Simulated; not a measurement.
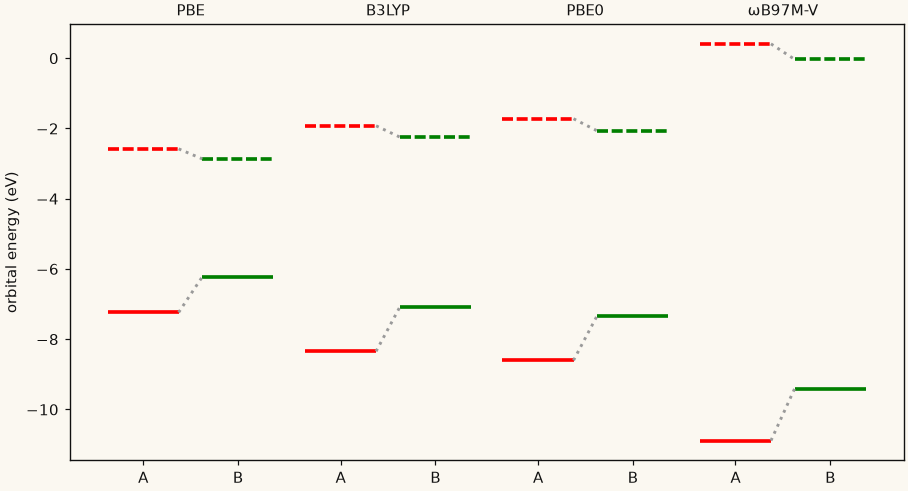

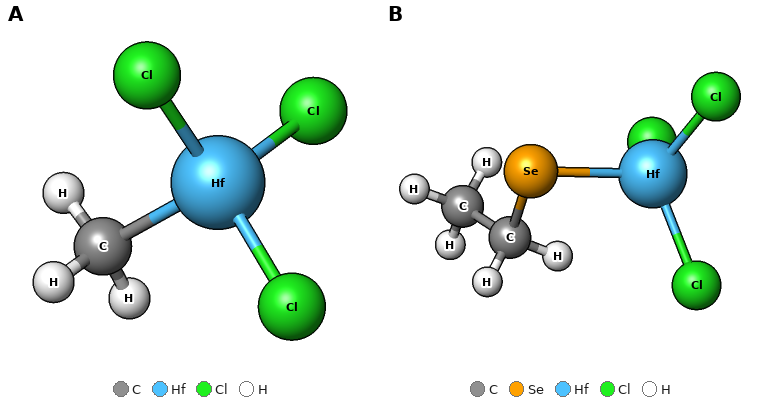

One change: A, CH₃Cl₃Hf (SMILES [CH3][Hf]([Cl])([Cl])[Cl]), becomes B, C₂H₅Cl₃HfSe (SMILES CC[Se][Hf]([Cl])([Cl])[Cl]). CH₃ on Hf is replaced by C₂H₅Se (bound through Se). HOMO (solid) and LUMO (dashed) computed in def2-TZVPP at PBE0-D4/def2-TZVP geometries, both minima by their frequencies, gas phase. Empty levels above zero depend strongly on the basis.

### What does the change do to HOMO and LUMO?

PBE: the HOMO rises by 1.02 eV, the LUMO falls by 0.29 eV, and the separation goes from 4.66 to 3.35 eV. B3LYP: the HOMO rises by 1.26 eV, the LUMO falls by 0.32 eV, and the separation goes from 6.42 to 4.84 eV. PBE0: the HOMO rises by 1.28 eV, the LUMO falls by 0.35 eV, and the separation goes from 6.88 to 5.26 eV. ωB97M-V: the HOMO rises by 1.48 eV, the LUMO falls by 0.44 eV, and the separation goes from 11.30 to 9.37 eV.

### Do the functionals agree on the effect?

They agree on the direction for both levels; the HOMO shift lies between 1.02 and 1.48 eV and the LUMO shift between −0.44 and −0.29 eV, while the separations themselves differ by up to 6.6 eV between functionals.

Caveats: core potentials past krypton; spin-orbit coupling is left out, and with Hf it can shift these values; one conformer of each flexible molecule.
